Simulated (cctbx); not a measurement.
# Bonding in the diffraction of CdSnAs₂

CdSnAs₂ in the tetragonal space group I4̄2d; a = 6.201 Å and c = 12.206 Å. Static structure factors of the conventional cell, from a density by PBE in GPAW (a 450 eV cutoff and 4 × 4 × 4 k-points), are set against those of free spherical atoms at the same places. The geometry is the one relaxed with PBE. The right panel gives the relative changes of the structure factors for X-rays and for electrons, without the weakest reflections.

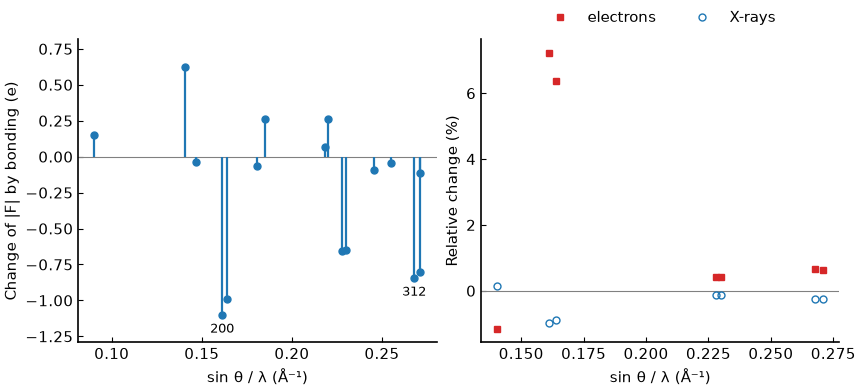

Among the reflections shown the largest change is on 200: |F| goes from 112.88 to 111.78 e, a change of −1.0 %. Electrons feel the nuclei and the electrons together, and at low angles the two nearly cancel, so the same change of density weighs more: for electrons the structure factor of 200 changes by 7.2 %, for X-rays by −1.0 %.

The run says nothing on whether this crystal structure is the stable one.

Unless a measurement is named, the values are calculated.

Wall times in the study that this comes from, which may hold more runs than are used here (CdSnAs2), on shared hosts:

| program | run | level | atoms | k-mesh | cutoff | hardware | wall time |
| --- | --- | --- | --- | --- | --- | --- | --- |
| GPAW | SCF and density | PBE | 8 | 4×4×4 | 450 eV | 4 MPI ranks of Arm Neoverse V1 | 37 s |
| cctbx | structure factors | – | – | – | – | 1 thread of Arm Neoverse V1 | 0.3 s |

Each time is that of one step. Some steps read the files of earlier runs, which need not all be listed here.
